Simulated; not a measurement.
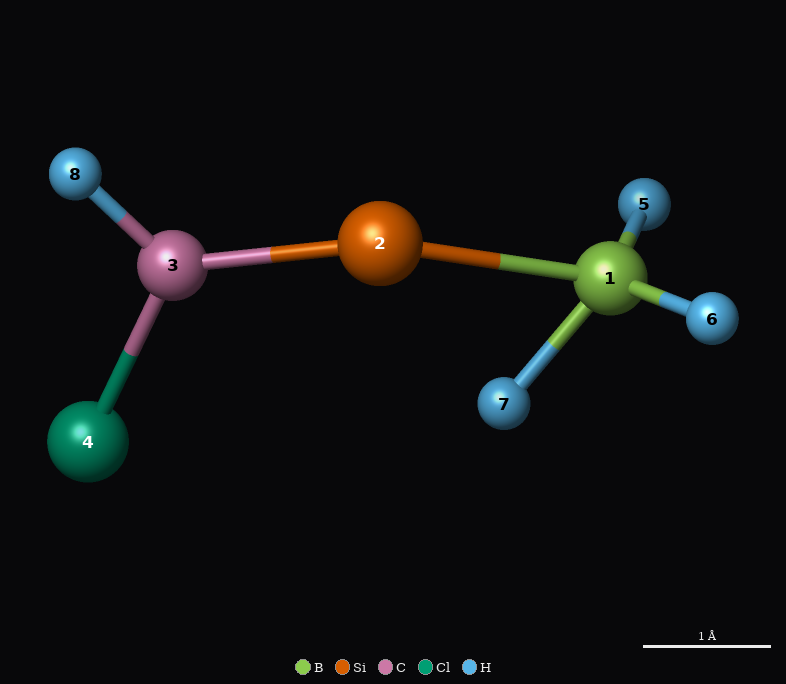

The view is orthographic, and the bar gives the scale. The computed structure is the end point of a PBE-D4/def2-SVP optimisation. No frequency run is at hand to confirm it as a minimum.

Reconstruct the coordinates (Å) as seen: x to the right, y up, z towards the viewer, origin at the mean of the atomic positions.

```xyz
8
CH4BClSi
B    1.68   0.10   0.03
Si  -0.14   0.38   0.64
C   -1.78   0.20   0.04
Cl  -2.45  -1.19  -0.74
H    1.94   0.69  -1.00
H    2.48  -0.22   0.87
H    0.83  -0.89  -0.21
H   -2.55   0.93   0.37
```

Timing: the calculation behind this (8 atoms in its input) took 27 s of wall time on 2 threads of Arm Neoverse V2. The host was shared, and the program was a development build.
